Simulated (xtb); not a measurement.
**Run report: C3H7BSi, geometry relaxation (part 1 of 3)**

The run: geometry relaxation of C3H7BSi. Method and program: GFN2-xTB (xtb 6.7.1).

The geometry comes from this level: GFN2-xTB.

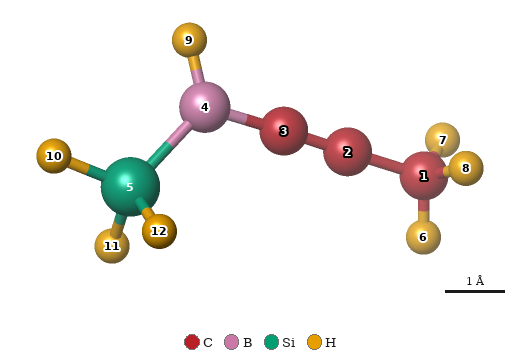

Fig. 1: The structure as given in the input (ball-and-stick view, seen at a tilt; atoms are numbered from 1 in the order of the input). Bond lengths as drawn: B–C 1.49 Å, B–H 1.18 Å, B–Si 1.97 Å, C–C 1.21 to 1.44 Å, C–H 1.09 Å and H–Si 1.47 Å.

## Input (mol.xyz)
```
12

C     -2.04447000    -1.78431000     0.78484000
C     -0.96269000    -0.83324000     0.69605000
C     -0.06088000    -0.02580000     0.63130000
B      1.05485000     0.95231000     0.52430000
Si     1.72817000     1.48033000    -1.24598000
H     -2.10603000    -2.38246000    -0.12458000
H     -1.89979000    -2.44399000     1.64101000
H     -2.98459000    -1.24711000     0.91552000
H      1.50289000     1.38204000     1.52347000
H      2.84398000     2.44136000    -1.21965000
H      2.22839000     0.34383000    -2.03877000
H      0.70017000     2.11703000    -2.08749000
```

## File .CHRG
```
0
```

## File .UHF
```
0
```

Machine: 1 thread of Intel Xeon (Sapphire Rapids), 16 GiB of memory available, shared host.

Launched with:
```bash
xtb mol.xyz --gfn 2 -o vtight --parallel 1 > out.txt
```

## The program's output
```
* xtb version 6.7.1
   ID    Z sym.   atoms
    1    6 C      1-3
    2    5 B      4
    3   14 Si     5
    4    1 H      6-12

           -------------------------------------------------
          |                Calculation Setup                |
           -------------------------------------------------

          program call               : xtb mol.xyz --gfn 2 -o vtight --parallel 1
          coordinate file            : mol.xyz
          omp threads                :                     1

           -------------------------------------------------
          |                 G F N 2 - x T B                 |
           -------------------------------------------------

      * Hamiltonian:
        H0-scaling (s, p, d)           1.850000    2.230000    2.230000
        zeta-weighting                 0.500000
      * Dispersion:
        s8                             2.700000
        a1                             0.520000
        a2                             5.000000
        s9                             5.000000
      * Repulsion:
        kExp                           1.500000    1.000000
        rExp                           1.000000
      * Coulomb:
        alpha                          2.000000
        third order                    shell-resolved
        anisotropic                    true
        a3                             3.000000
        a5                             4.000000
        cn-shift                       1.200000
        cn-exp                         4.000000
        max-rad                        5.000000

          ...................................................
          :                      SETUP                      :
          :.................................................:
          :  # basis functions                  33          :
          :  # atomic orbitals                  32          :
          :  # shells                           18          :
          :  # electrons                        26          :
          :  max. iterations                   250          :
          :  Hamiltonian                  GFN2-xTB          :
          :  restarted?                      false          :
          :  GBSA solvation                  false          :
          :  PC potential                    false          :
          :  electronic temp.          300.0000000     K    :
          :  accuracy                    1.0000000          :
          :  -> integral cutoff          0.2500000E+02      :
          :  -> integral neglect         0.1000000E-07      :
          :  -> SCF convergence          0.1000000E-05 Eh   :
          :  -> wf. convergence          0.1000000E-03 e    :
          :  Broyden damping             0.4000000          :
          :  net charge                          0          :
          :  unpaired electrons                  0          :
          ...................................................

 iter      E             dE          RMSdq      gap      omega  full diag
   1    -12.9741687 -0.129742E+02  0.827E+00    3.00       0.0  T
   2    -13.0780366 -0.103868E+00  0.554E+00    1.79       1.0  T
   3    -13.0543953  0.236413E-01  0.282E+00    2.45       1.0  T
   4    -13.0560174 -0.162208E-02  0.265E+00    2.03       1.0  T
   5    -13.1116860 -0.556686E-01  0.133E+00    2.14       1.0  T
   6    -13.1119909 -0.304901E-03  0.615E-01    2.27       1.0  T
   7    -13.1159778 -0.398692E-02  0.251E-01    2.27       1.0  T
   8    -13.1160464 -0.686359E-04  0.121E-01    2.27       1.0  T
   9    -13.1160649 -0.184529E-04  0.323E-02    2.29       1.0  T
  10    -13.1160662 -0.133970E-05  0.119E-02    2.28       2.4  T
  11    -13.1160670 -0.782562E-06  0.445E-03    2.29       6.5  T
  12    -13.1160672 -0.248097E-06  0.141E-03    2.28      20.5  T
  13    -13.1160672 -0.123631E-08  0.305E-04    2.28      94.6  T
  14    -13.1160672 -0.639522E-09  0.422E-05    2.28     683.6  T

   *** convergence criteria satisfied after 14 iterations ***

         #    Occupation            Energy/Eh            Energy/eV
      -------------------------------------------------------------
         1        2.0000           -0.6914108             -18.8142
       ...           ...                  ...                  ...
         7        2.0000           -0.4802388             -13.0680
         8        2.0000           -0.4397364             -11.9658
         9        2.0000           -0.4146796             -11.2840
        10        2.0000           -0.4081414             -11.1061
        11        2.0000           -0.4072236             -11.0811
        12        2.0000           -0.4054947             -11.0341
        13        2.0000           -0.3600446              -9.7973 (HOMO)
        14                         -0.2760761              -7.5124 (LUMO)
        15                         -0.1712769              -4.6607
        16                         -0.1606538              -4.3716
        17                         -0.1478073              -4.0220
        18                         -0.1178304              -3.2063
       ...                                ...                  ...
        32                          1.3587002              36.9721
      -------------------------------------------------------------
                  HL-Gap            0.0839685 Eh            2.2849 eV
             Fermi-level           -0.3180604 Eh           -8.6549 eV

 SCC (total)                   0 d,  0 h,  0 min,  0.007 sec
 SCC setup                      ...        0 min,  0.000 sec (  1.353%)
 Dispersion                     ...        0 min,  0.000 sec (  0.637%)
 classical contributions        ...        0 min,  0.000 sec (  0.278%)
 integral evaluation            ...        0 min,  0.001 sec ( 12.203%)
 iterations                     ...        0 min,  0.003 sec ( 48.814%)
 molecular gradient             ...        0 min,  0.002 sec ( 35.308%)
 printout                       ...        0 min,  0.000 sec (  1.234%)

         :::::::::::::::::::::::::::::::::::::::::::::::::::::
         ::                     SUMMARY                     ::
         :::::::::::::::::::::::::::::::::::::::::::::::::::::
         :: total energy             -12.870795016672 Eh    ::
         :: gradient norm              0.000799078427 Eh/a0 ::
         :: HOMO-LUMO gap              2.284900535679 eV    ::
         ::.................................................::
         :: SCC energy               -13.116069815620 Eh    ::
         :: -> isotropic ES            0.026471288796 Eh    ::
         :: -> anisotropic ES          0.003758427595 Eh    ::
         :: -> anisotropic XC          0.009676166916 Eh    ::
         :: -> dispersion             -0.006329371164 Eh    ::
         :: repulsion energy           0.245274798948 Eh    ::
         :: add. restraining           0.000000000000 Eh    ::
         :: total charge               0.000000000000 e     ::
         :::::::::::::::::::::::::::::::::::::::::::::::::::::

      -----------------------------------------------------------
     |                   =====================                   |
     |                        A N C O P T                        |
     |                   =====================                   |
     |               Approximate Normal Coordinate               |
     |                Rational Function Optimizer                |
      -----------------------------------------------------------
      -----------------------------------------------------------
     |                   =====================                   |
     |                        A N C O P T                        |
     |                   =====================                   |
     |               Approximate Normal Coordinate               |
     |                Rational Function Optimizer                |
      -----------------------------------------------------------

          ...................................................
          :                      SETUP                      :
          :.................................................:
          :   optimization level         verytight          :
          :   max. optcycles                   240          :
          :   ANC micro-cycles                  20          :
          :   degrees of freedom                30          :
          :.................................................:
          :   RF solver                   davidson          :
          :   write xtbopt.log                true          :
          :   linear?                        false          :
          :   energy convergence         0.1000000E-06 Eh   :
          :   grad. convergence          0.2000000E-03 Eh/α :
          :   maxmium RF displ.          1.0000000          :
          :   Hlow (freq-cutoff)         0.1000000E-01      :
          :   Hmax (freq-cutoff)         5.0000000          :
          :   S6 in model hess.         20.0000000          :
          ...................................................

generating ANC from exact Hessian ...
Using Lindh-Hessian (1995)
 Shifting diagonal of input Hessian by    9.7379156827434293E-003
 Lowest  eigenvalues of input Hessian
    0.000000    0.000000    0.000000    0.000000    0.000000    0.000000
    0.010000    0.010724    0.011242    0.012442    0.013969    0.014985
    0.021088    0.025733    0.028172    0.031135    0.033715    0.040434
 Highest eigenvalues
    0.724843    0.827795    1.109010    1.169186    1.177268    2.466723

........................................................................
.............................. CYCLE    1 ..............................
........................................................................

 iter      E             dE          RMSdq      gap      omega  full diag
   1    -13.1160672 -0.131161E+02  0.183E-05    2.28       0.0  T
   2    -13.1160672 -0.271783E-12  0.173E-05    2.28    1671.5  T
   3    -13.1160672 -0.268585E-11  0.658E-06    2.28    4387.2  T
     SCC iter.                  ...        0 min,  0.001 sec
     gradient                   ...        0 min,  0.002 sec
 * total energy  :   -12.8707950 Eh     change       -0.1262812E-10 Eh
   gradient norm :     0.0007980 Eh/α   predicted     0.0000000E+00 (-100.00%)
   displ. norm   :     0.0196184 α      lambda       -0.3707700E-05
   maximum displ.:     0.0115009 α      in ANC's #6, #5, #1, ...

........................................................................
.............................. CYCLE    2 ..............................
........................................................................

 iter      E             dE          RMSdq      gap      omega  full diag
   1    -13.1159359 -0.131159E+02  0.809E-02    2.29       0.0  T
   2    -13.1159360 -0.391070E-07  0.488E-02    2.29       1.0  T
   3    -13.1159358  0.154714E-06  0.395E-03    2.29       7.3  T
   4    -13.1159360 -0.164122E-06  0.177E-03    2.29      16.3  T
   5    -13.1159360 -0.148250E-07  0.778E-04    2.29      37.1  T
   6    -13.1159360 -0.176167E-08  0.237E-04    2.29     121.7  T
     SCC iter.                  ...        0 min,  0.001 sec
     gradient                   ...        0 min,  0.002 sec
 * total energy  :   -12.8707931 Eh     change        0.1941677E-05 Eh
   gradient norm :     0.0009281 Eh/α   predicted    -0.1853808E-05 (-195.47%)
   displ. norm   :     0.0151897 α      lambda       -0.6261148E-05
   maximum displ.:     0.0090686 α      in ANC's #6, #5, #8, ...

........................................................................
.............................. CYCLE    3 ..............................
........................................................................
```

Time and hardware: the xtb run behind this (12 atoms in its input) took 0.07 s of wall time on one thread of Intel Xeon Platinum 8488C (Sapphire Rapids). The machine was shared with other jobs, which can slow a run.
